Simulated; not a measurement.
```xyz
12

Si   -1.5284   -0.0542   -0.4081
H     1.9020    2.4493    0.3857
Cl   -1.0616    1.2573   -1.9266
Cl   -2.9822    0.8091    0.7345
H    -2.0315   -1.2667   -1.0774
H     1.3190    2.2612   -0.0417
N    -0.2338   -0.4217    0.6120
C     0.9443   -1.1417    0.1682
H    -0.0877    0.1601    1.4220
H     0.6773   -1.8114   -0.6530
H     1.3431   -1.7621    0.9744
H     1.7398   -0.4793   -0.1901
```

The product side of a reaction path; geometry: PBE0-D4/def2-TZVP.

The calculation used RKS PBE0-D4/def2-TZVPP.

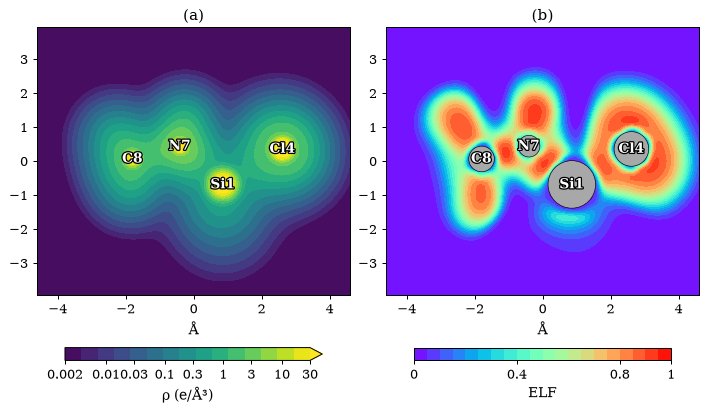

CH5Cl2NSi···H2. (a) total electron density; (b) electron localisation function on the plane of atoms Cl4, Si1 and N7. Grey discs cover the atomic cores in the ELF map.

> What does the map show?

- Atoms in the plane: Si, Cl, N and C.
- C–N (1.45 Å): ρ at the midpoint is about 1.9 e/Å³; the ELF peaks at about 0.90 between the atoms (localised, covalent bonding).
- Si–N (1.69 Å): ρ is about 1.2 e/Å³ halfway; the ELF peaks at about 0.90 between the atoms, as expected for a shared but strongly polarised pair.
- Si–Cl (2.04 Å): ρ at the midpoint is about 0.94 e/Å³; the ELF peaks at about 0.85 between the atoms, as expected for a shared but strongly polarised pair.
- The ELF also peaks beside Cl4, away from the bonds: lone-pair regions.

A run of the PBE0-D4/def2-TZVPP calculation behind this (12 atoms in its input) took 2.1 s of wall time on 8 threads of Arm Neoverse V2. Command: `dft run in.yaml --threads 8 --pin off --events-out ev --progress --plain --max-ram 19148MiB`. The host was shared, and the program was a development build.
